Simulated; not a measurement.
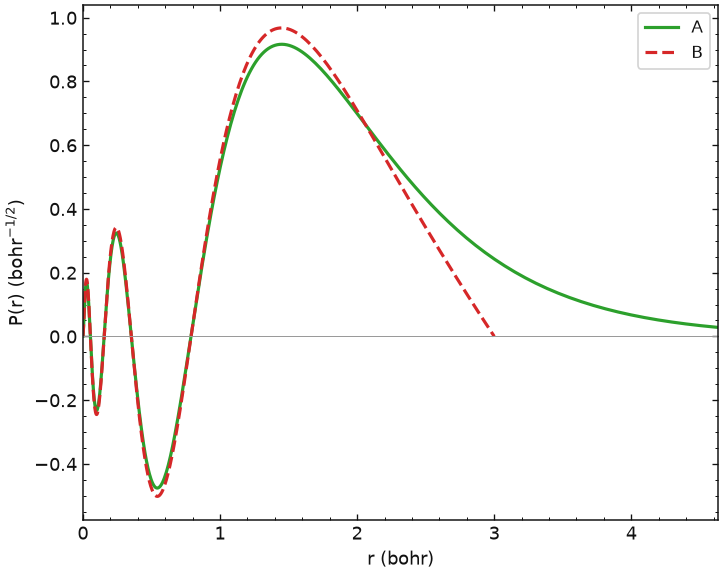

Cf²⁺ (Z = 98, 96 electrons) in [Rn] 5f10 (high spin) was computed in two surroundings: the hard spherical wall at 3 bohr; the hard spherical wall at 7 bohr. The calculation used the in-house radial solver at this level: scalar-relativistic Kohn-Sham, PBEsol, spin-polarised, spherical densities, finite nucleus.

The plot shows P(r) = r R(r) of the 6p down orbital in both runs (large components where relativistic).

Which curve belongs to which run?

Answer. A is the hard spherical wall at 7 bohr (⟨r⟩ = 1.66 bohr, eigenvalue −37.7 eV); B is the hard spherical wall at 3 bohr (⟨r⟩ = 1.54 bohr, eigenvalue −30.1 eV). The tighter surroundings squeeze the orbital.

Of two timed runs behind this, the shorter needed 0.34 s of wall time and the longer 0.36 s, on one thread (processor not recorded).
